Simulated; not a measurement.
The Lr²⁺ ion; electrons: [Rn] 5f14 7s1. Level of theory: Dirac Kohn-Sham, Slater X-alpha with alpha = 0.599, spin-unpolarised, spherical densities, finite nucleus. Computed with the in-house radial solver.

```
Z 103
configuration [Rn] 5f14 7s1
relativity Dirac
functional xalpha 0.599
spin unpolarised
j_filling energy
nucleus finite rms 5.9465 fm
c 137.035999084
```

Wanted: the large and small radial components of the 5f5/2 spinor.

The spinor has κ = 3: the large component has l = 3 and 1 radial node (r = 0.348 bohr), the small one has l = 2. The small component carries 0.063 % of the norm; ⟨r⟩ = 0.985 bohr and the eigenvalue is −26.2 eV.

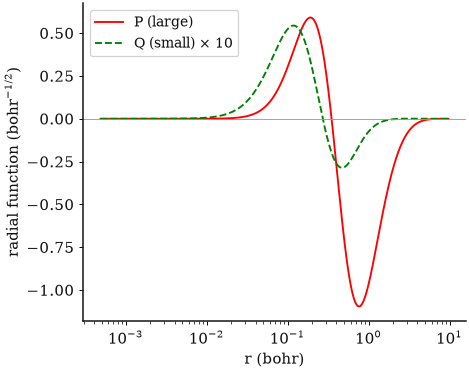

The run behind this needed 0.25 s of wall time on one thread (processor not recorded).
